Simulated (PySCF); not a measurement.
# CH2N2: the cost of one run

Programs: PySCF 2.14.0, with density-fitted response routines of our own. Each step states its level of theory. These are calculated values for one molecule in the gas phase, unless marked as measured. Atoms are numbered from 0 throughout.

## Step 1: The starting structure

5 atoms, charge 0, multiplicity 1; geometry from: MMFF94s. The atoms were then displaced at random by about 0.03 Å, so the start is not that level's minimum.

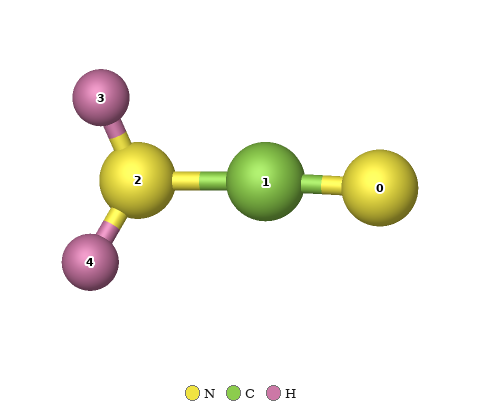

The starting geometry (nitrogen yellow, carbon green, hydrogen pink), atoms numbered.

## Step 2: Geometry optimisation at PBE0-D3(BJ)/def2-SVP

The job: settings as JSON, then the geometry in Å.

```
{"job": {"xc": "PBE0", "basis": "def2-SVP", "d3": "d3bj", "grid": 1, "shake": 0.03, "kind": "geom"}, "charge": 0, "multiplicity": 1}
N      1.989750    -0.102180     0.028750
C      0.759020    -0.023900    -0.071090
N     -0.616120     0.000280    -0.162850
H     -0.963560     0.873380     0.081390
H     -1.094250    -0.858050     0.061680
```

Launch:

```console
> OMP_NUM_THREADS=1 python probes_run.py task.json out
```

The driver reads the jobs from task.json and runs them one after another.

**Question.** How long does this first job take on 1 thread of Intel Xeon Platinum 8175M at 2.50GHz, shared host, and how much memory does it need?

About 8 s, with a peak of 0.26 GiB.
